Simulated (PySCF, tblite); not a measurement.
# C5H11BS2Si: geometry, infrared bands and NMR shifts

Wanted: the infrared bands and NMR shifts of C5H11BS2Si (`C[S@@+]([SiH3])[BH2-]c1cccs1`), by calculation.

Computed with tblite 0.8.0 and PySCF 2.14.0, with density-fitted response routines of our own, on a single molecule in the gas phase. Atoms are numbered from 0 throughout.

## Step 1: Starting geometry

20 atoms, charge 0, multiplicity 1; geometry from: force field or distance geometry start.

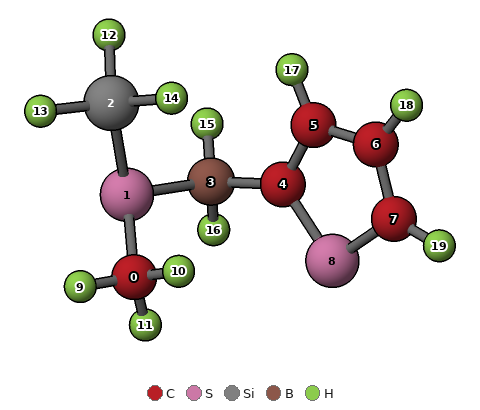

As it starts; carbon red, sulfur pink, silicon grey, boron brown, hydrogen green, atoms numbered.

## Step 2: Geometry optimisation with GFN2-xTB

What the job is given:

```
{"job": {"kind": "relax", "xc": "GFN2-xTB", "basis": "xTB"}, "charge": 0, "multiplicity": 1}
C     -1.892700    -1.516900     0.474400
S     -1.882300    -0.064200    -0.570800
Si    -1.892000     1.667600     0.637100
B     -0.396600    -0.064700    -1.694800
C      0.927000    -0.244800    -0.844800
C      1.643300     0.774500    -0.244000
C      2.752000     0.315900     0.482500
C      2.904600    -1.063100     0.462300
S      1.657900    -1.713900    -0.469400
H     -2.853500    -1.540700     1.055100
H     -1.048200    -1.484700     1.178800
H     -1.832500    -2.427200    -0.153400
H     -1.818300     2.858800    -0.220300
H     -3.144000     1.711800     1.408600
H     -0.756000     1.654200     1.553600
H     -0.362400     0.955100    -2.278800
H     -0.496800    -0.966500    -2.459700
H      1.381900     1.816800    -0.311500
H      3.421500     0.971500     1.031000
H      3.682000    -1.628900     0.961200
```

The run is started by

```
$ OMP_NUM_THREADS=1 python probes_run.py task.json out
```

The driver reads the jobs from task.json and runs them one after another.

Standard output:

```text
step      E/eV     max force
  0    -700.77130    2.186
  1    -701.04485    1.329
  2    -701.15069    0.726
  3    -701.19107    0.425
  4    -701.21698    0.286
  5    -701.22530    0.199
  6    -701.23082    0.231
  7    -701.23625    0.220
  8    -701.24136    0.182
  9    -701.24625    0.170
 10    -701.25043    0.145
 11    -701.25405    0.121
 12    -701.25753    0.187
 13    -701.26079    0.171
 14    -701.26363    0.142
 15    -701.26614    0.115
 16    -701.26874    0.123
 17    -701.27185    0.160
 18    -701.27519    0.121
 19    -701.27779    0.115
 20    -701.27938    0.092
 21    -701.28057    0.097
 22    -701.28180    0.084
 23    -701.28314    0.083
 24    -701.28448    0.085
 25    -701.28569    0.079
 26    -701.28667    0.069
 27    -701.28745    0.058
 28    -701.28810    0.057
 29    -701.28867    0.052
 30    -701.28920    0.058
 31    -701.28968    0.052
 32    -701.29012    0.046
 33    -701.29055    0.041
 34    -701.29095    0.042
 35    -701.29134    0.041
 36    -701.29175    0.054
 37    -701.29227    0.063
 38    -701.29296    0.073
 39    -701.29388    0.070
 40    -701.29501    0.073
 41    -701.29629    0.121
 42    -701.29763    0.124
 43    -701.29873    0.102
 44    -701.29941    0.068
 45    -701.29981    0.049
 46    -701.30017    0.068
 47    -701.30063    0.076
 48    -701.30118    0.085
 49    -701.30166    0.055
 50    -701.30197    0.036
 51    -701.30217    0.034
 52    -701.30235    0.044
 53    -701.30253    0.042
 54    -701.30269    0.029
 55    -701.30282    0.025
 56    -701.30292    0.020
 57    -701.30302    0.026
 58    -701.30315    0.036
 59    -701.30330    0.040
 60    -701.30345    0.031
 61    -701.30358    0.027
 62    -701.30374    0.028
 63    -701.30393    0.045
 64    -701.30415    0.049
 65    -701.30433    0.033
 66    -701.30447    0.030
 67    -701.30460    0.027
 68    -701.30479    0.041
 69    -701.30503    0.046
 70    -701.30527    0.034
 71    -701.30547    0.032
 72    -701.30568    0.033
 73    -701.30592    0.043
 74    -701.30617    0.039
 75    -701.30636    0.029
 76    -701.30649    0.030
 77    -701.30664    0.035
 78    -701.30684    0.036
 79    -701.30709    0.046
 80    -701.30739    0.061
 81    -701.30776    0.064
 82    -701.30827    0.055
 83    -701.30885    0.064
 84    -701.30934    0.046
 85    -701.30974    0.057
 86    -701.31014    0.056
 87    -701.31057    0.068
 88    -701.31105    0.053
 89    -701.31151    0.038
 90    -701.31172    0.037
 91    -701.31207    0.054
 92    -701.31256    0.065
 93    -701.31320    0.062
 94    -701.31371    0.046
 95    -701.31405    0.053
 96    -701.31442    0.064
 97    -701.31485    0.060
 98    -701.31575    0.061
 99    -701.31622    0.064
100    -701.31753    0.097
101    -701.31900    0.098
102    -701.32044    0.071
103    -701.32120    0.057
104    -701.32160    0.047
105    -701.32188    0.089
106    -701.32239    0.061
107    -701.32303    0.031
108    -701.32349    0.030
109    -701.32383    0.035
110    -701.32406    0.036
111    -701.32433    0.032
112    -701.32452    0.031
113    -701.32474    0.026
114    -701.32495    0.034
115    -701.32516    0.030
116    -701.32539    0.034
117    -701.32567    0.038
118    -701.32601    0.043
119    -701.32638    0.044
120    -701.32678    0.056
121    -701.32727    0.053
122    -701.32806    0.073
123    -701.32928    0.078
124    -701.33040    0.069
125    -701.33136    0.071
126    -701.33240    0.071
127    -701.33336    0.095
128    -701.33467    0.079
129    -701.33562    0.049
130    -701.33605    0.044
131    -701.33625    0.040
132    -701.33642    0.032
133    -701.33680    0.027
134    -701.33698    0.033
135    -701.33726    0.026
136    -701.33742    0.027
137    -701.33755    0.025
138    -701.33769    0.028
139    -701.33788    0.028
140    -701.33808    0.032
141    -701.33825    0.031
142    -701.33840    0.031
143    -701.33858    0.035
144    -701.33878    0.029
145    -701.33896    0.023
146    -701.33910    0.021
147    -701.33921    0.027
148    -701.33932    0.023
149    -701.33942    0.021
150    -701.33951    0.020
151    -701.33960    0.021
152    -701.33972    0.023
153    -701.33983    0.023
154    -701.33991    0.018
155    -701.33997    0.016
156    -701.34003    0.018
157    -701.34009    0.020
158    -701.34014    0.015
159    -701.34018    0.015
160    -701.34022    0.016
161    -701.34027    0.020
162    -701.34033    0.017
163    -701.34037    0.013
164    -701.34040    0.016
165    -701.34043    0.022
166    -701.34048    0.023
167    -701.34054    0.020
168    -701.34059    0.013
169    -701.34063    0.014
170    -701.34068    0.017
171    -701.34075    0.024
172    -701.34083    0.025
173    -701.34090    0.017
174    -701.34095    0.016
175    -701.34099    0.015
176    -701.34103    0.015
177    -701.34107    0.019
178    -701.34110    0.015
179    -701.34113    0.010
180    -701.34115    0.008
```

Along the way: (not every step is listed)

```tsv
step	energy from step 0 (eV)	largest force (eV/Å)
0	0.0000	2.1859
1	-0.2736	1.3294
2	-0.3794	0.7258
3	-0.4198	0.4249
4	-0.4457	0.2860
5	-0.4540	0.1994
6	-0.4595	0.2309
7	-0.4650	0.2196
8	-0.4701	0.1815
24	-0.5132	0.0848
40	-0.5237	0.0727
56	-0.5316	0.0203
72	-0.5344	0.0327
88	-0.5398	0.0535
104	-0.5503	0.0467
120	-0.5555	0.0556
136	-0.5661	0.0268
152	-0.5684	0.0234
168	-0.5693	0.0135
175	-0.5697	0.0150
176	-0.5697	0.0153
177	-0.5698	0.0188
178	-0.5698	0.0150
179	-0.5698	0.0103
180	-0.5698	0.0083
```

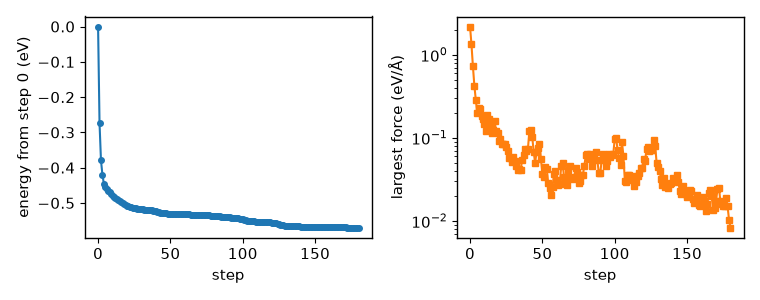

Energy and largest force along the relaxation.

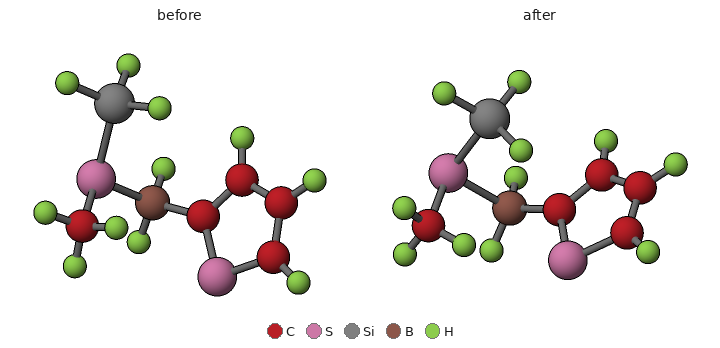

Before and after, at one scale.

Close pairs (by a distance rule), those that changed most:

```tsv
bond	before (Å)	after (Å)	change (Å)
S1–B3	1.863	2.036	+0.173
S1–Si2	2.111	2.201	+0.090
C4–S8	1.683	1.748	+0.064
C0–H9	1.123	1.085	-0.038
C7–S8	1.687	1.721	+0.034
C6–C7	1.388	1.355	-0.032
C0–S1	1.790	1.821	+0.031
C0–H11	1.107	1.085	-0.022
```

The next job starts from the end point, and lists it.

## Step 3: Vibrational analysis with GFN2-xTB

What the job is given:

```
{"job": {"kind": "ir", "xc": "GFN2-xTB", "basis": "xTB"}, "charge": 0, "multiplicity": 1}
C     -2.178483    -1.535404     0.188031
S     -2.053804     0.057554    -0.684440
Si    -1.364503     1.322052     0.980590
B     -0.376100    -0.188523    -1.811282
C      0.852160    -0.111837    -0.814482
C      1.656644     0.957630    -0.533960
C      2.681200     0.699059     0.405709
C      2.662261    -0.580523     0.852256
S      1.395981    -1.486242     0.117851
H     -2.853579    -1.427922     1.030681
H     -1.192993    -1.852864     0.516252
H     -2.579203    -2.253164    -0.520259
H     -0.901737     2.541726     0.347529
H     -2.604890     1.505015     1.733553
H     -0.391921     0.582186     1.769902
H     -0.437127     0.739960    -2.544088
H     -0.557630    -1.245754    -2.310801
H      1.532497     1.912790    -1.015804
H      3.397832     1.434546     0.728426
H      3.308245    -1.059606     1.561300
```

Standard output:

```text
mode    cm-1     km/mol
  1      45.0      0.98
  2      64.7      1.10
  3      87.5      4.07
  4     119.5      4.14
  5     142.6      0.29
  6     162.7      1.49
  7     184.2      1.42
  8     190.8      2.76
  9     235.0      1.87
 10     254.8      2.54
 11     377.8     18.04
 12     444.6     25.84
 13     467.3     29.70
 14     523.0      0.51
 15     530.2     26.33
 16     556.8     35.73
 17     567.8     11.73
 18     646.8      5.43
 19     704.1    155.30
 20     720.1     19.02
 21     728.0     16.41
 22     735.6      8.50
 23     753.8    309.44
 24     770.6     32.28
 25     786.0    139.90
 26     815.2      9.23
 27     843.6     12.58
 28     849.8      2.32
 29     904.6      0.75
 30     952.1     11.59
 31     958.4     13.17
 32     996.7    166.03
 33    1022.7     70.98
 34    1074.9      0.71
 35    1102.2      9.98
 36    1185.9      3.24
 37    1210.5     71.77
 38    1318.0      3.06
 39    1324.9      5.68
 40    1436.6      2.37
 41    1450.2      6.27
 42    1450.5     10.60
 43    1543.5      9.31
 44    2283.7    228.85
 45    2342.7    132.08
 46    2391.0    156.15
 47    2519.6    144.24
 48    2528.4    122.33
 49    3025.4      3.00
 50    3047.1      3.74
 51    3059.8      0.54
 52    3104.9     25.12
 53    3116.0     46.66
 54    3155.9     18.00
```

The strongest bands and the atoms that carry them (share of the mass-weighted mode):

```tsv
cm⁻¹	km/mol	atoms
704	155.3	H12 44 %, H14 35 %
754	309.4	H13 41 %, H12 34 %
786	139.9	H14 42 %, H13 41 %
997	166.0	H15 52 %, H16 24 %
2284	228.8	H13 96 %
2343	132.1	H14 94 %
2391	156.2	H12 94 %
2520	144.2	H15 76 %, H16 19 %
```

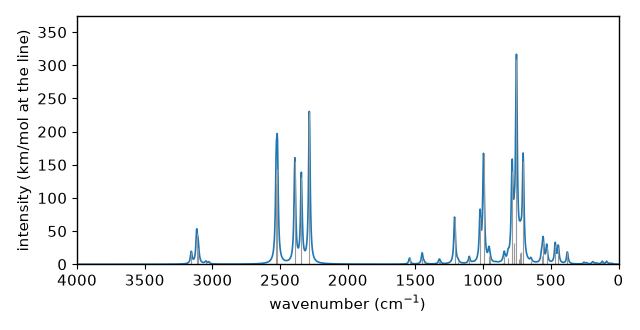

The infrared spectrum from these modes, unscaled. Lines are broadened to a width of 14 cm⁻¹ (Lorentzian).

## Step 4: Nuclear shieldings: PBE0/pcSseg-1

The job, as its differences from that of step 3:

```diff
@@ -1,2 +1,2 @@
-{"job": {"kind": "ir", "xc": "GFN2-xTB", "basis": "xTB"}, "charge": 0, "multiplicity": 1}
+{"job": {"kind": "nmr", "xc": "PBE0", "basis": "pcSseg-1"}, "charge": 0, "multiplicity": 1}
 C     -2.178483    -1.535404     0.188031
```

With the program's defaults for keys left out, this is: GIAO PBE0/pcSseg-1 NMR shielding, non-relativistic, gas phase.

Standard output:

```text
coarse grid: 18208 points
cycle   1  E = -1307.0041022772  dE =  1.162e+00  |g| = 4.504e-01  |ddm| = 4.232e+00
cycle   2  E = -1306.9696888449  dE =  3.441e-02  |g| = 5.693e-01  |ddm| = 1.316e+00
cycle   3  E = -1307.0628264249  dE = -9.314e-02  |g| = 1.317e-01  |ddm| = 8.285e-01
cycle   4  E = -1307.0672476204  dE = -4.421e-03  |g| = 4.198e-02  |ddm| = 1.831e-01
cycle   5  E = -1307.0676635421  dE = -4.159e-04  |g| = 1.601e-02  |ddm| = 5.656e-02
cycle   6  E = -1307.0677298230  dE = -6.628e-05  |g| = 5.091e-03  |ddm| = 2.373e-02
cycle   7  E = -1307.0677365780  dE = -6.755e-06  |g| = 1.552e-03  |ddm| = 7.355e-03
final grid: 161760 points
cycle   8  E = -1307.1245378123  dE = -3.801e-05  |g| = 1.071e-02  |ddm| = 4.345e-02
cycle   9  E = -1307.1245085910  dE =  2.922e-05  |g| = 1.494e-02  |ddm| = 2.492e-02
cycle  10  E = -1307.1245664952  dE = -5.790e-05  |g| = 1.639e-03  |ddm| = 1.654e-02
cycle  11  E = -1307.1245671863  dE = -6.911e-07  |g| = 5.000e-04  |ddm| = 2.247e-03
cycle  12  E = -1307.1245672524  dE = -6.613e-08  |g| = 1.092e-04  |ddm| = 6.000e-04
cycle  13  E = -1307.1245672550  dE = -2.572e-09  |g| = 5.536e-05  |ddm| = 1.759e-04
cycle  14  E = -1307.1245672557  dE = -7.708e-10  |g| = 1.676e-05  |ddm| = 6.995e-05
converged SCF energy = -1307.1245672557

GIAO shielding tensors (ppm)
atom      isotropic    diamagn.    paramagn.     s11        s22        s33       span
  0 C      166.536     253.112     -86.576    152.748    158.437    188.422     35.675
  1 S      622.278    1059.536    -437.258    543.840    635.502    687.492    143.653
  2 Si     397.596     880.196    -482.599    353.996    395.065    443.727     89.732
  3 B      119.315     187.746     -68.431    109.022    113.162    135.760     26.738
  4 C       24.903     261.893    -236.990    -59.829     -9.896    144.434    204.263
  5 C       48.053     251.801    -203.747    -35.991     42.873    137.278    173.269
  6 C       55.903     254.430    -198.526    -28.698     46.302    150.106    178.804
  7 C       50.935     262.452    -211.517    -34.837     45.182    142.458    177.295
  8 S      250.748    1058.458    -807.711     99.216    284.568    368.459    269.243
  9 H       30.132      29.808       0.324     24.407     27.189     38.801     14.394
 10 H       28.887      31.948      -3.061     21.364     29.598     35.699     14.335
 11 H       29.498      29.464       0.034     24.296     25.976     38.222     13.926
 12 H       27.532      30.454      -2.922     23.283     26.188     33.125      9.842
 13 H       27.683      29.380      -1.697     23.219     25.410     34.420     11.201
 14 H       29.464      30.730      -1.267     24.651     30.958     32.783      8.132
 15 H       28.428      30.704      -2.275     24.216     28.079     32.990      8.775
 16 H       28.808      30.302      -1.494     25.164     28.411     32.849      7.686
 17 H       24.453      33.328      -8.875     21.557     23.451     28.351      6.794
 18 H       24.509      30.513      -6.004     21.367     24.785     27.376      6.009
 19 H       24.508      31.165      -6.657     21.563     23.844     28.118      6.555
```

It took 70 s on 1 thread of Arm Neoverse V1, shared host; peak memory 1.1 GiB.

Shifts follow as δ = σ(reference) − σ, with reference shieldings (ppm) from runs at the same level and on the same kind of geometry: 1H TMS 31.72, 13C TMS 186.9, 29Si TMS 349.2, 11B BF3·OEt2 100.1, 33S CS2 504. The references are single molecules in the gas phase. Atoms listed in one row are averaged.

```tsv
atoms	environment	σ (ppm)	δ (ppm)	δ scaled to CDCl3
C4	substituted aromatic carbon next to the ring sulfur	24.9	162.0	151.8
C5	aromatic CH	48.1	138.9	133.6
C7	aromatic CH next to the ring sulfur	50.9	136.0	126.4
C6	aromatic CH	55.9	131.0	126.0
C0	methyl carbon bonded to S	166.5	20.4	13.6
H17	hydrogen on an aromatic CH	24.45	7.26	6.95
H19	hydrogen on an aromatic CH next to the ring sulfur	24.51	7.21	6.90
H18	hydrogen on an aromatic CH	24.51	7.21	6.90
H12, H13, H14	hydrogen on a silicon bonded to S	28.23	3.49	–
H15	hydrogen on a boron bonded to C, S	28.43	3.29	–
H16	hydrogen on a boron bonded to C, S	28.81	2.91	–
H9, H10, H11	hydrogen on a methyl carbon bonded to S	29.51	2.21	2.19
S8	aromatic ring sulfur	251	253	–
S1	sulfur bonded to C, B, Si	622	-119	–
Si2	silicon bonded to S, 3 H	397.6	-48.4	–
B3	boron bonded to C, S, 2 H	119.3	-19.2	–
```

The scaled column applies a straight-line fit of computed shieldings to shifts measured in CDCl3, with any fitted terms for Cl, Br or S neighbours (root-mean-square error 0.16 ppm for H, 1.9 ppm for C).

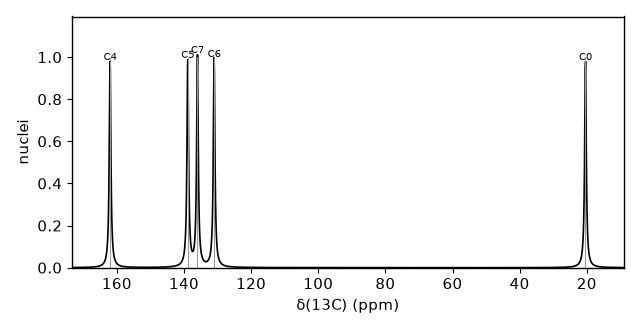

13C lines at the computed shifts, without couplings. Lines are broadened to a width of 0.57 ppm (Lorentzian).

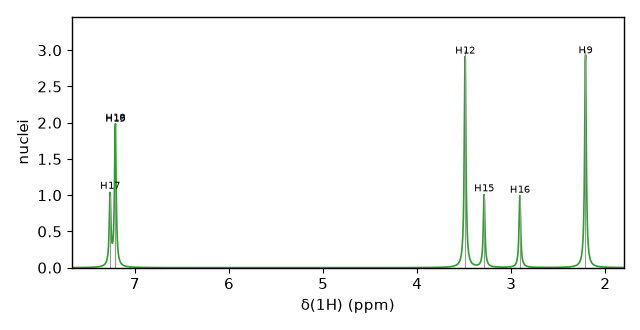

1H lines at the computed shifts, without couplings. Lines are broadened to a width of 0.02 ppm (Lorentzian).

The run also stored atomic charges by several schemes (e):

```tsv
atoms	Mulliken	IAO	Hirshfeld	ESP fit
C0	-0.38	-0.50	-0.10	-0.48
S1	-0.20	0.21	0.13	-0.05
Si2	0.46	0.55	0.33	0.40
B3	0.02	-0.35	-0.07	-0.09
C4	-0.50	-0.24	-0.09	-0.07
C5	-0.08	-0.19	-0.08	-0.06
C6	-0.04	-0.19	-0.08	-0.29
C7	-0.26	-0.32	-0.09	-0.20
S8	0.21	0.30	0.10	-0.01
```

ESP fit charges:

C0 -0.48; S1 -0.05; Si2 0.40; B3 -0.09; C4 -0.07; C5 -0.06; C6 -0.29; C7 -0.20; S8 -0.01; H9 0.19; H10 0.16; H11 0.24; H12 -0.03; H13 -0.08; H14 -0.04; H15 -0.06; H16 -0.03; H17 0.13; H18 0.18; H19 0.19

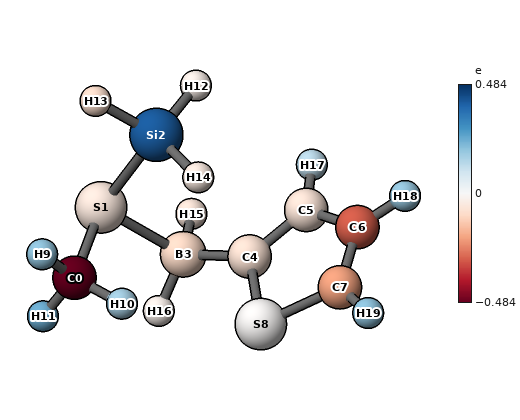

ESP fit charges, as colours on the atoms.

Mayer bond orders: C0–S1 0.97, S1–Si2 0.80, S1–B3 0.54, B3–C4 0.84, C4–C5 1.58, C5–C6 1.27, C6–C7 1.57, C7–S8 1.17, S8–C4 1.15.

Ring of atoms C4, C5, C6, C7, S8: NICS(0) -12.4, NICS(1) -11.7, NICS(1)zz -28.6 ppm (means of both faces).

## Step 5: Outcome

```
                                                              quantity                                         value
                             strongest single infrared mode (GFN2-xTB)                          754 cm⁻¹, 309 km/mol
                                          zero-point energy (GFN2-xTB)                                 88.4 kcal/mol
                                13C shifts against TMS (PBE0/pcSseg-1)          162.0, 138.9, 136.0, 131.0, 20.4 ppm
1H shifts against TMS (PBE0/pcSseg-1, means over atoms taken as alike)  7.26, 7.21, 7.21, 3.49, 3.29, 2.91, 2.21 ppm
                                33S shifts against CS2 (PBE0/pcSseg-1)                                 253, -119 ppm
                               29Si shifts against TMS (PBE0/pcSseg-1)                                     -48.4 ppm
                           11B shifts against BF3·OEt2 (PBE0/pcSseg-1)                                     -19.2 ppm
```

Over 180 steps the energy fell by 0.570 eV; of the close pairs, S1–B3 changed most, 1.863 to 2.036 Å. No mode is imaginary among the 54: a minimum at this level. The strongest single mode, at 754 cm⁻¹, moves mainly H13 and H12. Unscaled tight-binding wavenumbers are off by several per cent, some by more. Its intensities can rank the bands wrongly. At PBE0/pcSseg-1: The largest span, 269 ppm, is at S8, where the paramagnetic term is -808 ppm. NICS(1)zz of -29 ppm above the planar ring from C4 marks a diatropic (aromatic) ring current.
